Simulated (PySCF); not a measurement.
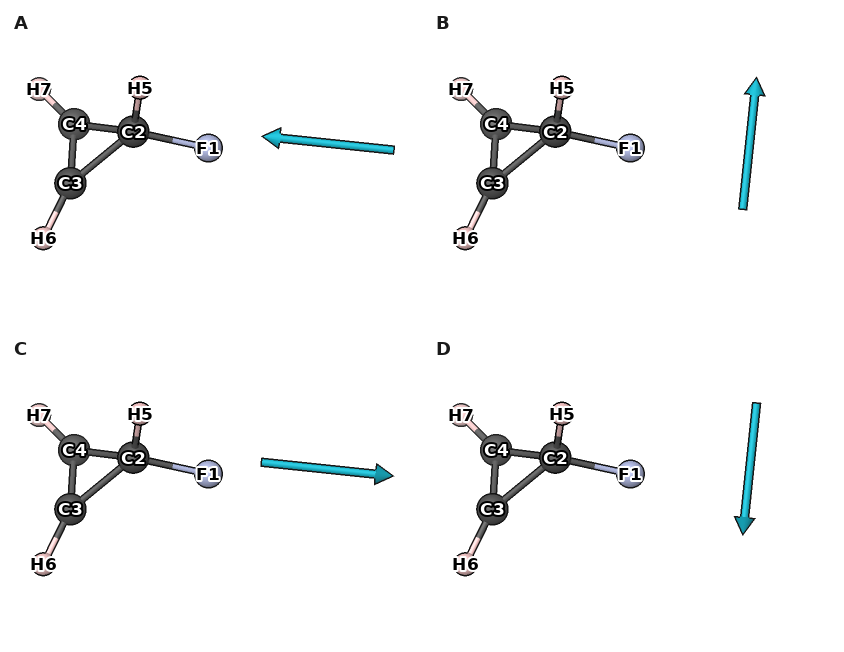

The same molecule four times, each with an arrow. Geometry: a frame of a GFN2-xTB molecular-dynamics simulation, not a minimum. Method: PBE0/pcSseg-1, gas phase (PySCF 2.14.0).

Which arrow points along the dipole moment, from the negative to the positive end?

Answer. A. The dipole moment is 2.46 D; it points from the side of F1 to the side of H7 (the outermost atoms at the two ends).

Time and hardware: the PBE0/pcSseg-1 NMR shielding run behind this (7 atoms in its input) needed 3.1 s on one thread (processor not recorded).
